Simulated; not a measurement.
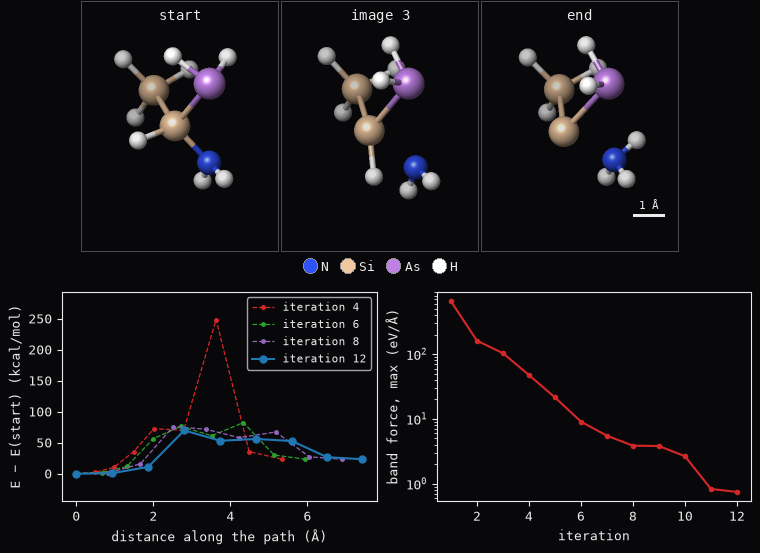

A search for the minimum-energy path of Si2AsNH8 by the nudged elastic band. Images are numbered from 0 (start) to 8 (end). The plot follows the band through its iterations. Style: ball-and-stick. Shown from a free direction.

Level of theory: RKS PBE0-D4/def2-SVP. Settings: 7 movable images; climbing image; force threshold 0.05 eV/Å; iteration limit 12; starting path through a guess of the saddle point.

> How did the profile develop, and is the result final?

The result isn't final. The band hadn't converged when the run stopped after 12 iterations. The largest component of the band force went from 660 to 0.75 eV/Å. The barrier read from it is provisional, though the highest image hardly moved in the last two iterations. The first iteration put the highest image at 2551.6 kcal/mol. The energy climbs by 69.8 kcal/mol to image 3 and then falls by 46.5 kcal/mol, so the end point sits at +23.4 kcal/mol. The profile has 2 maxima (images 3, 5) with a dip at image 4 (+53.1 kcal/mol), which on an unconverged band is provisional.

Cost: 16 min on 2 threads of AMD EPYC 7571, on a shared host, peak memory 0.38 GiB.
